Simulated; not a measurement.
Nudged elastic band of AlH2Cl2

System: AlH2Cl2, multiplicity 2.
Method: UKS BHLYP/cc-pVDZ.

It belongs to a series of runs on one base structure; here: band between the two ends. Figures and captions count atoms from 1; the log counts them from 0 in places.

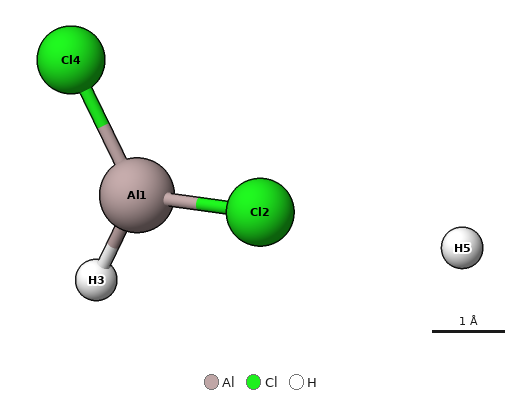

The structure as given in the input (ball-and-stick view, seen at a tilt; atoms are numbered from 1 in the order of the input). Sticks mark near contacts. Bond lengths as drawn: Al–Cl 2.11 Å and Al–H 1.56 Å.

Input file:
```yaml
crystal:
  periodic: [false, false, false]
  atoms:
    - { symbol: Al, position_ang: [-0.016444, 0.0, -0.227178] }
    - { symbol: Cl, position_ang: [-0.0463, 0.0, 1.880992] }
    - { symbol: H, position_ang: [1.329266, 0.0, -1.007713] }
    - { symbol: Cl, position_ang: [-1.866711, 0.0, -1.24044] }
    - { symbol: H, position_ang: [0.019989, 0.0, 5.329339] }
magnetization:
  spin_polarized: true
  initial_magnetization: 1
basis:
  gaussian: { orbitals: cc-pVDZ }
hamiltonian:
  xc: { name: BHLYP }
neb:
  order_check: false
  images: 7
  f_tol: 0.05
  max_iterations: 60
  final_atoms:
    - { symbol: Al, position_ang: [-0.04348238, 2.254e-05, -0.61750573] }
    - { symbol: Cl, position_ang: [-0.0474267, -5.398e-05, 3.66271464] }
    - { symbol: H, position_ang: [1.30015663, 4.71e-06, -1.48399254] }
    - { symbol: Cl, position_ang: [-1.85625416, 4.73e-06, -1.76906806] }
    - { symbol: H, position_ang: [0.0668066, 2.2e-05, 4.9428517] }
  initial_path:
    images:
      - { positions_ang: [[-0.016444, 0.0, -0.227178], [-0.0463, 0.0, 1.880992], [1.329266, 0.0, -1.007713], [-1.866711, 0.0, -1.24044], [0.019989, 0.0, 5.329339]] }
      - { positions_ang: [[-0.01216274, 0.0, -0.17036258], [-0.03500063, 0.0, 2.03076476], [1.33500991, 0.0, -0.95052087], [-1.88246239, 0.0, -1.20940623], [0.01441586, 0.0, 5.03452491]] }
      - { positions_ang: [[-0.00788148, 0.0, -0.11354715], [-0.02370127, 0.0, 2.18053753], [1.34075383, 0.0, -0.89332874], [-1.89821379, 0.0, -1.17837245], [0.00884271, 0.0, 4.73971081]] }
      - { positions_ang: [[-0.00360022, 0.0, -0.05673173], [-0.0124019, 0.0, 2.33031029], [1.34649774, 0.0, -0.83613661], [-1.91396518, 0.0, -1.14733868], [0.00326957, 0.0, 4.44489672]] }
      - { positions_ang: [[0.00068104, 0.0, 8.37e-05], [-0.00110254, 0.0, 2.48008306], [1.35224165, 0.0, -0.77894448], [-1.92971657, 0.0, -1.1163049], [-0.00230358, 0.0, 4.15008263]] }
      - { positions_ang: [[-0.01035982, 5.64e-06, -0.15431366], [-0.01268358, -1.35e-05, 2.77574095], [1.3392204, 1.18e-06, -0.9552065], [-1.91135097, 1.18e-06, -1.27949569], [0.01497397, 5.5e-06, 4.34827489]] }
      - { positions_ang: [[-0.02140067, 1.127e-05, -0.30871102], [-0.02426462, -2.699e-05, 3.07139885], [1.32619914, 2.35e-06, -1.13146851], [-1.89298537, 2.36e-06, -1.44268648], [0.03225151, 1.1e-05, 4.54646716]] }
      - { positions_ang: [[-0.03244153, 1.691e-05, -0.46310838], [-0.03584566, -4.049e-05, 3.36705674], [1.31317789, 3.53e-06, -1.30773053], [-1.87461976, 3.55e-06, -1.60587727], [0.04952906, 1.65e-05, 4.74465943]] }
      - { positions_ang: [[-0.04348238, 2.254e-05, -0.61750573], [-0.0474267, -5.398e-05, 3.66271464], [1.30015663, 4.71e-06, -1.48399254], [-1.85625416, 4.73e-06, -1.76906806], [0.0668066, 2.2e-05, 4.9428517]] }
```

Run on 2 threads of Arm Neoverse V1, 24 GiB of memory available, shared host.

Command:
```bash
dft run input.yaml --threads 2 --pin off --max-ram 3072MiB --backend cpu --events-out ev --progress --plain --runs-dir out
```

Log:
```
Engine: dft, aarch64-unknown-linux-gnu
Functional definition: BHLYP
  parameter a = 0.5
  exchange = (1 - a)*b88_x + a*exact_x
  correlation = lyp_c
721 factors; integrals over basis functions are off by at most 3.1e-4 eV
mean field evaluation 1: about -31675.0605 eV, gradient 1.2e1 eV
mean field evaluation 2: about -31675.5119 eV, gradient 8.9e0 eV
mean field evaluation 4: about -31675.9604 eV, gradient 2.3e-1 eV
mean field evaluation 8: about -31675.9872 eV, gradient 3.0e-3 eV
mean field evaluation 16: about -31675.9872 eV, gradient 3.7e-5 eV
mean field -31675.98716642 eV, -1164.0710576106 hartree, gradient 3.7e-5 eV, S^2 0.750018; 0 other end points of the search recorded, 0 dependent functions left out
the calculation of the forces begins
reference -31675.98736524 eV, -1164.0710649173 hartree; 25, 24 occupied and 39, 40 virtual orbitals, 721 factors
725 factors; integrals over basis functions are off by at most 6.0e-4 eV
mean field evaluation 32: about -31675.5986 eV, gradient 1.9e-5 eV
mean field -31675.59859479 eV, -1164.0567778668 hartree, gradient 1.9e-5 eV, S^2 0.754613; 0 other end points of the search recorded, 0 dependent functions left out
[... from here on the field's lines of each further geometry are left out, up to the last ...]
NEB iter   1: max|band force component| = 3.962e0 eV/Å  barrier→ = 1.2500 eV  barrier← = 0.8615 eV  Δτ_max = 0.1973 Å  (271 SCF iters)
NEB iter   2: max|band force component| = 2.338e0 eV/Å  barrier→ = 1.3084 eV  barrier← = 0.9198 eV  Δτ_max = 0.2000 Å  (228 SCF iters)
NEB iter   3: max|band force component| = 9.952e0 eV/Å  barrier→ = 1.1899 eV  barrier← = 0.8013 eV  Δτ_max = 0.0997 Å  (221 SCF iters)
NEB iter   4: max|band force component| = 5.783e-1 eV/Å  barrier→ = 0.8728 eV  barrier← = 0.4843 eV  Δτ_max = 0.0997 Å  (213 SCF iters)
NEB iter   5: max|band force component| = 7.972e-1 eV/Å  barrier→ = 0.8234 eV  barrier← = 0.4348 eV  CI = image 4  Δτ_max = 0.1966 Å  (212 SCF iters)
NEB iter   6: max|band force component| = 4.901e-1 eV/Å  barrier→ = 1.0692 eV  barrier← = 0.6806 eV  CI = image 4  Δτ_max = 0.1991 Å  (222 SCF iters)
NEB iter   7: max|band force component| = 1.452e0 eV/Å  barrier→ = 1.0321 eV  barrier← = 0.6436 eV  CI = image 4  Δτ_max = 0.0995 Å  (216 SCF iters)
NEB iter   8: max|band force component| = 4.106e-1 eV/Å  barrier→ = 1.0350 eV  barrier← = 0.6464 eV  CI = image 4  Δτ_max = 0.1315 Å  (217 SCF iters)
NEB iter   9: max|band force component| = 1.257e-1 eV/Å  barrier→ = 1.0331 eV  barrier← = 0.6445 eV  CI = image 4  Δτ_max = 0.0472 Å  (196 SCF iters)
NEB iter  10: max|band force component| = 6.615e-2 eV/Å  barrier→ = 1.0329 eV  barrier← = 0.6443 eV  CI = image 4  Δτ_max = 0.0065 Å  (188 SCF iters)
the calculation of the forces begins
reference -31675.59596604 eV, -1164.0566812617 hartree; 25, 24 occupied and 39, 40 virtual orbitals, 725 factors
723 factors; integrals over basis functions are off by at most 1.4e-3 eV
mean field -31674.95452502 eV, -1164.0331087393 hartree, gradient 1.7e-5 eV, S^2 0.769234; 1 other end points of the search recorded, 0 dependent functions left out
the calculation of the forces begins
reference -31674.95470283 eV, -1164.0331152737 hartree; 25, 24 occupied and 39, 40 virtual orbitals, 723 factors
NEB iter  11: max|band force component| = 2.559e-2 eV/Å  barrier→ = 1.0326 eV  barrier← = 0.6441 eV  CI = image 4  Δτ_max = 0.0000 Å  (372 SCF iters)
```

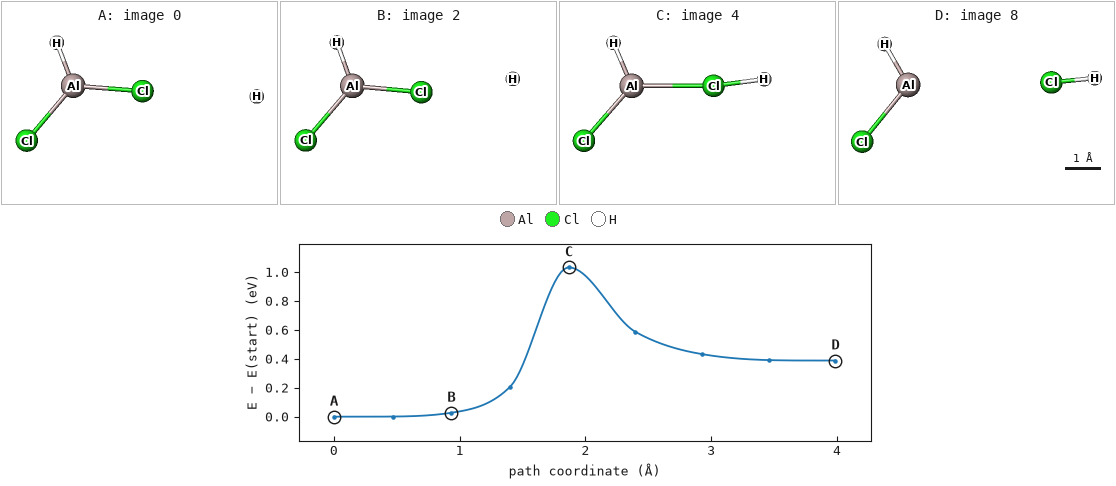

Images of the last band (counted from 0; ball-and-stick, seen at a tilt) above the energy along the path; the line is a cubic interpolation that uses the forces. The highest image is number 4, 1.033 eV above the start and 0.644 eV above the end (the climbing image); the end lies 0.389 eV above the start. The path is 3.99 Å long. The band converged in 11 iterations.

```
Total energy: -31674.95470283 eV, -1164.0331152737 hartree
Atom 0 at    -0.079150     0.000012     0.055328 Å, force    -0.009834     0.000002    -0.026599 eV/Å
Atom 1 at    -0.087747     0.000011     2.504322 Å, force     0.003381     0.000009     0.012831 eV/Å
Atom 2 at     1.317418    -0.000006    -0.682991 Å, force    -0.010473    -0.000002     0.001454 eV/Å
Atom 3 at    -1.850124    -0.000006    -1.134369 Å, force     0.022183    -0.000002     0.017994 eV/Å
Atom 4 at     0.119403    -0.000011     3.992709 Å, force    -0.005256    -0.000007    -0.005681 eV/Å
Dipole moment:     0.265415     0.000003     0.132872 e Å
this run last wrote the band of iteration 11 to [file]
```

The last band as extended XYZ (Å, eV, eV/Å):
```
5
Properties=species:S:1:pos:R:3:forces:R:3 image=0 energy=-31675.98717
Al   -0.0164    0.0000   -0.2272   -0.0130   0.0000  -0.0098
Cl   -0.0463    0.0000    1.8810   -0.0032   0.0000   0.0036
H     1.3293    0.0000   -1.0077   -0.0037   0.0000  -0.0041
Cl   -1.8667    0.0000   -1.2404    0.0199   0.0000   0.0099
H     0.0200    0.0000    5.3293    0.0000   0.0000   0.0003
5
Properties=species:S:1:pos:R:3:forces:R:3 image=1 energy=-31675.98627
Al   -0.0624    0.0000   -0.1615   -0.0007   0.0000   0.0039
Cl   -0.2987    0.0000    1.9339   -0.0012   0.0000  -0.0056
H     1.3519    0.0000   -0.8089    0.0021   0.0000  -0.0034
Cl   -1.8054    0.0000   -1.3471   -0.0021   0.0000  -0.0051
H     0.2344    0.0000    5.1185    0.0019   0.0000   0.0102
5
Properties=species:S:1:pos:R:3:forces:R:3 image=2 energy=-31675.96003
Al   -0.0529    0.0000   -0.0649   -0.0035   0.0000  -0.0374
Cl   -0.2482    0.0000    2.0322   -0.0205   0.0000  -0.0307
H     1.3506    0.0000   -0.7332    0.0068   0.0000  -0.0241
Cl   -1.8250    0.0000   -1.2052   -0.0021   0.0000  -0.0257
H     0.1953    0.0000    4.7061    0.0193   0.0000   0.1178
5
Properties=species:S:1:pos:R:3:forces:R:3 image=3 energy=-31675.78031
Al   -0.0571    0.0000    0.0421    0.0315   0.0000  -0.0283
Cl   -0.1675    0.0000    2.1641   -0.1441   0.0000  -0.7002
H     1.3283    0.0000   -0.6672    0.0014   0.0000   0.0149
Cl   -1.8306    0.0000   -1.1027    0.0185   0.0000   0.0893
H     0.1469    0.0000    4.2987    0.0927   0.0000   0.6243
5
Properties=species:S:1:pos:R:3:forces:R:3 image=4 energy=-31674.95453
Al   -0.0791    0.0000    0.0553   -0.0098   0.0000  -0.0266
Cl   -0.0877    0.0000    2.5043    0.0034   0.0000   0.0128
H     1.3174    0.0000   -0.6830   -0.0105   0.0000   0.0015
Cl   -1.8501    0.0000   -1.1344    0.0222   0.0000   0.0180
H     0.1194    0.0000    3.9927   -0.0053   0.0000  -0.0057
5
Properties=species:S:1:pos:R:3:forces:R:3 image=5 energy=-31675.40048
Al   -0.0944    0.0000   -0.1349   -0.0169   0.0000  -0.1766
Cl   -0.0764    0.0000    2.8867    0.0150   0.0000   0.3604
H     1.3324    0.0000   -0.8479    0.0102   0.0000  -0.1604
Cl   -1.8718    0.0000   -1.3347   -0.0254   0.0000  -0.1847
H     0.1300    0.0000    4.1657    0.0171   0.0000   0.1612
5
Properties=species:S:1:pos:R:3:forces:R:3 image=6 energy=-31675.55460
Al   -0.1171    0.0000   -0.2972   -0.0052   0.0000  -0.0427
Cl   -0.0781    0.0000    3.1814    0.0019   0.0000   0.0829
H     1.3041    0.0000   -1.0288   -0.0099   0.0000  -0.0538
Cl   -1.8492    0.0000   -1.5665    0.0022   0.0000  -0.0663
H     0.1602    0.0000    4.4461    0.0111   0.0000   0.0800
5
Properties=species:S:1:pos:R:3:forces:R:3 image=7 energy=-31675.59579
Al   -0.1701    0.0000   -0.4662   -0.0077   0.0000  -0.0053
Cl   -0.0973    0.0000    3.4704   -0.0010   0.0000   0.0165
H     1.2782    0.0000   -1.1424    0.0008   0.0000  -0.0099
Cl   -1.8210    0.0000   -1.8406    0.0029   0.0000  -0.0153
H     0.2299    0.0000    4.7138    0.0050   0.0000   0.0139
5
Properties=species:S:1:pos:R:3:forces:R:3 image=8 energy=-31675.59859
Al   -0.0435    0.0000   -0.6175   -0.0016   0.0000  -0.0059
Cl   -0.0474   -0.0001    3.6627   -0.0003   0.0000  -0.0060
H     1.3002    0.0000   -1.4840    0.0026   0.0000   0.0051
Cl   -1.8563    0.0000   -1.7691   -0.0025   0.0000  -0.0005
H     0.0668    0.0000    4.9429    0.0017   0.0000   0.0073
```

Results in brief:

| quantity | value |
| --- | --- |
| outcome | converged |
| highest image above the start | 1.033 eV |
| highest image above the end | 0.644 eV |
| wall time | 2.4 min (CPU time 4.8 min) |
| peak memory | 0.17 GiB |

Notes:

Whether the highest image is a saddle point, and of what order, was not checked.
